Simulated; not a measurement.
# Layer-resolved density of states of Sr/Pt(100)

The density of states of Sr/Pt(100), projected onto the atoms of each layer (PBE-D3(BJ), 6 × 6 k-points in the plane). Symbols along the top name the layers, the dashed line is the Fermi level. The brightest or darkest 1 % of values share one colour.

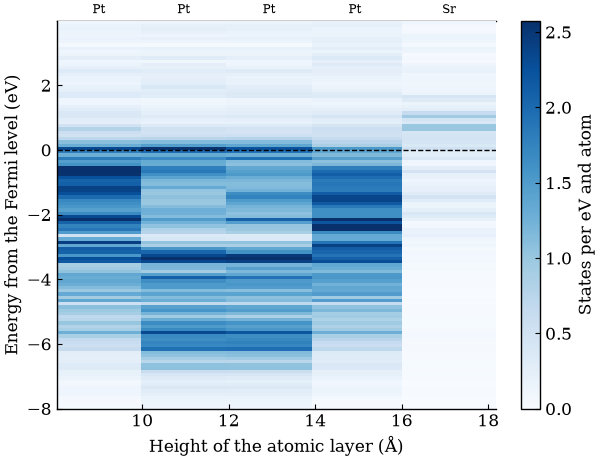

Within 1 eV of the Fermi level the Pt layer at 9.0 Å has the most states, 1.41 per eV and atom, and the Sr layer at 17.1 Å (one atom a cell, where full layers have four) the fewest, 0.40. There is one Sr atom to 30.7 Å² of surface. Sr sits on the upper face alone, in hollows; whether it would rather sit elsewhere isn't told here. The lower face is bare. Spin–orbit coupling is left out.

Values given without a source come from calculations.

The run (relaxation of atoms and DOS, PBE-D3(BJ), SrPt16, 17 atoms, k-mesh 6×6×1, cutoff 420 eV) took 4.8 min on 4 threads of Arm Neoverse V2, shared host.
